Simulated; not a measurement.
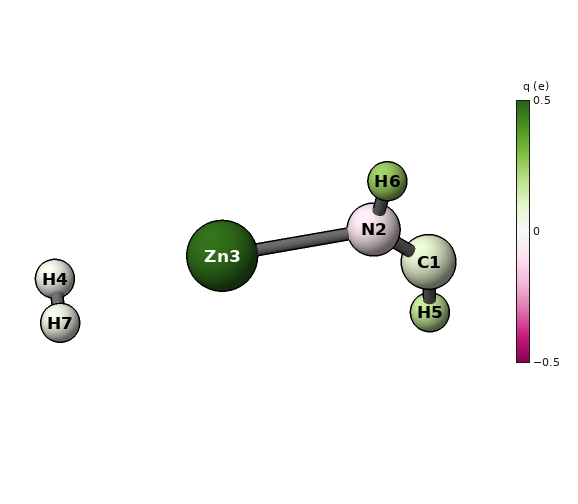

Atoms are coloured by their Mulliken charges. State: charge +1, singlet. The computed structure is the end point of a PBE-D4/def2-SVP optimisation. No frequency run is at hand to confirm it as a minimum. Properties computed with RKS PBE-D4/def2-SVP.

Which atom carries the highest charge (most positive or least negative)?

Zn3 (0.47 e).

And the lowest?

N2 (−0.07 e).

Give the Mulliken charges atom by atom.

| atom | value (e) |
| --- | --- |
| C1 | 0.09 |
| N2 | −0.07 |
| Zn3 | 0.47 |
| H4 | 0.03 |
| H5 | 0.18 |
| H6 | 0.25 |
| H7 | 0.04 |

Mulliken values depend strongly on the basis set and can even reverse the polarity of a bond.

Time and hardware: a run of the calculation behind this (7 atoms in its input) took 23 s (wall time) on 2 threads of Arm Neoverse V1. The host was shared, and the program was a development build.
